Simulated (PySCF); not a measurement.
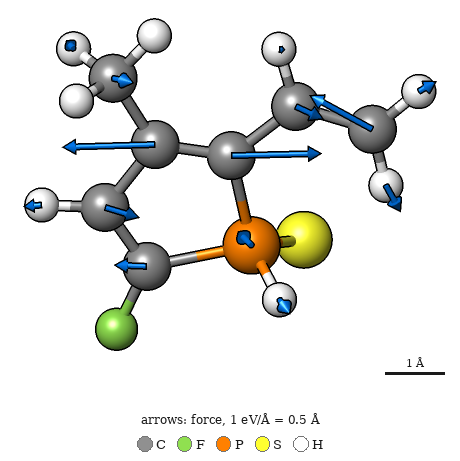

Starting geometry of C7H8FPS with the computed forces as blue arrows. Style: ball-and-stick. Shown at a tilt.

The start comes from GFN2-xTB. Its atoms were then displaced at random by about 0.01 Å.

Level of theory: PBE0-D3(BJ)/def2-SVP geometry optimisation, gas phase (PySCF 2.14.0, density-fitted response routines). 

**Is this structure relaxed? If not, where do the atoms go?**

It isn't relaxed: the largest force vector, on a C atom, is 3.18 eV/Å. The final displacements have little in common with the starting forces (cosine between the two patterns 0.12). The energy falls by 5.33 kcal/mol in 8 geometry steps. An H atom moves most after the best rigid fit: 0.37 Å. By element the largest moves are H 0.37 Å, S 0.28 Å, C 0.15 Å, F 0.13 Å, P 0.09 Å. Among the contacts that change: C–C 1.315 → 1.366 Å, H–P 1.388 → 1.428 Å, C–H 1.063 → 1.094 Å, C–C 1.364 → 1.343 Å. Among the angles between lasting bonds that change: C–P–H 106.5° → 102.9°, C–C–H 121.8° → 118.5°, C–C–C 122.4° → 125.7°.

Cost: the PBE0-D3(BJ)/def2-SVP geometry optimisation behind this (18 atoms in its input) took 2.5 min (wall time) on one thread of Intel Xeon Platinum 8488C, with a peak memory of 0.9 GiB. The host was shared with other jobs, which can slow a run.
